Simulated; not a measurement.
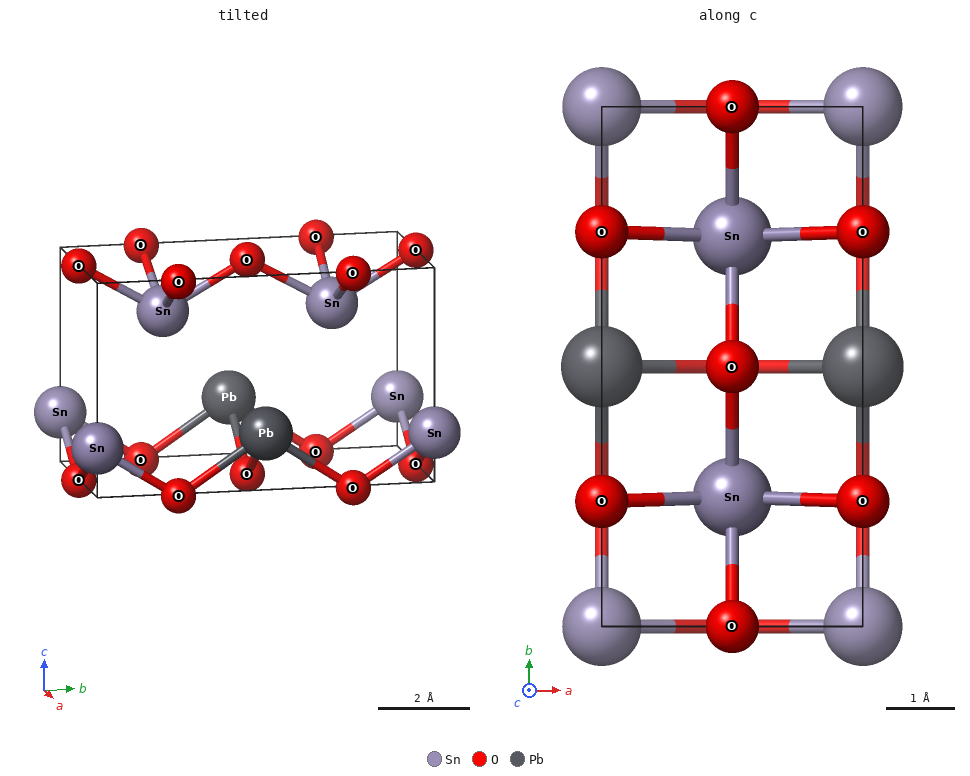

A ball-and-stick rendering, viewed slightly off an axis and along the c axis. The edges of the conventional unit cell are marked.

Sn$_{3}$PbO$_{4}$, space group Pmm2 (No. 25), a = 3.842 Å, b = 7.647 Å, c = 4.858 Å, α = 90.00°, β = 90.00°, γ = 90.00°. Starting structure: a structure type filled with these elements by a generator (whether the compound takes this form wasn't checked). Earlier steps of the study may have refined or changed the cell and positions. A calculation with the program used it as input.

This one geometry was computed with an electronic-structure code (DFT, plane waves, PAW) at five levels of theory: PBE with spin-orbit coupling, PBE, r2SCAN, PBE0 and HSE06.

Q: Which level gives the highest pressure at this volume, and what does that say about its equilibrium volume?

A: Highest: PBE with spin-orbit coupling (5.0 GPa) and PBE (5.1 GPa), which points to the largest equilibrium volume. Lowest, with the smallest volume: PBE0 (0.7 GPa) and HSE06 (0.7 GPa). Levels within 0.5 GPa of each other can't be told apart.

Q: How does the band gap change with the level of theory?

A: PBE with spin-orbit coupling: a gap of 0.10 eV, indirect; PBE: a gap of 0.23 eV, indirect; r2SCAN: a gap of 0.42 eV, indirect; HSE06: a gap of 0.66 eV, indirect; PBE0: a gap of 1.29 eV, indirect.

Q: Collect the results in a table.

A:
| level | cutoff (eV) | k-mesh of the run's cell | gap (eV) | pressure (GPa) |
| --- | --- | --- | --- | --- |
| PBE with spin-orbit coupling | 420 | 6×4×6 | 0.10 | 5.0 |
| PBE | 420 | 6×4×6 | 0.23 | 5.1 |
| r2SCAN | 500 | 6×4×6 | 0.42 | 1.2 |
| PBE0 | 420 | 4×2×4 | 1.29 | 0.7 |
| HSE06 | 420 | 4×2×4 | 0.66 | 0.7 |

Gaps are taken on the k-mesh, the band path or extra points of each run.

Cost: 5 timed runs behind this (inputs of 8 atoms) needed 32 s to 2.9 min of wall time each (median 72 s), on 2 threads of AMD EPYC 7R13 (Zen 3), plus one NVIDIA H100 GPU for 3 of the runs. Of these: PBE band structure, 32 s on 2 threads; r2SCAN single point, 33 s on 2 threads; PBE0 single point, 2 min on one NVIDIA H100 GPU, with 2 threads; HSE06 single point, 2.9 min on one NVIDIA H100 GPU, with 2 threads. The times give a sense of scale, and aren't a controlled comparison. The hosts were shared, and the program was a development build.
